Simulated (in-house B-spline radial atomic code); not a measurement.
System: Np¹⁴⁺ (Z = 93, 79 electrons), configuration [Xe] 4f14 5d10 6s1 (high spin). The calculation used an in-house B-spline radial code at this level: scalar-relativistic (spin-free one-electron X2C) Hartree-Fock (fractional occupations), spin-polarised, spherical fractional occupations, Fermi nucleus, basis-set limit. Radial functions and radii carry no picture-change correction.

```
Z = 93
electrons = 79.0
configuration = [Xe] 4f14 5d10 6s1
hamiltonian = x2c
method = hf,
spin_polarised = True
nucleus = fermi
rms_radius = 5.743554869145866
mass_number = 237
atomic_mass = 237.04817164
speed_of_light = 137.035999084
```

Wanted: the number of electrons inside radius r (solid) and the radial density 4πr²ρ (dashed).

The count levels off at 79 electrons. Half of them lie within 0.285 bohr, 90 % within 0.831 bohr and 99 % within 1.37 bohr. The radial density has minima at 0.017, 0.073 and 0.21 bohr, where the count stands at 2.0, 10.9 and 30.1; these part the shells that the density resolves.

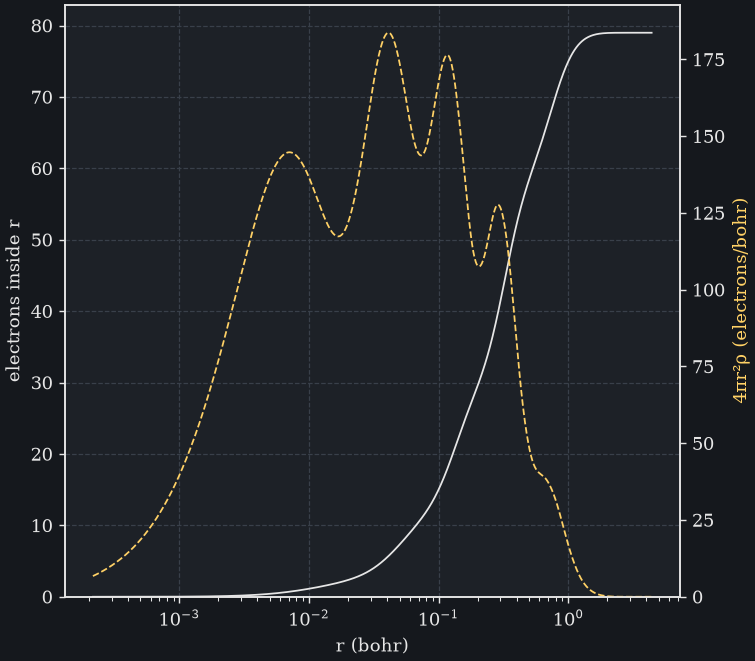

The calculation behind this took 0.38 s of wall time on one thread (processor not recorded).
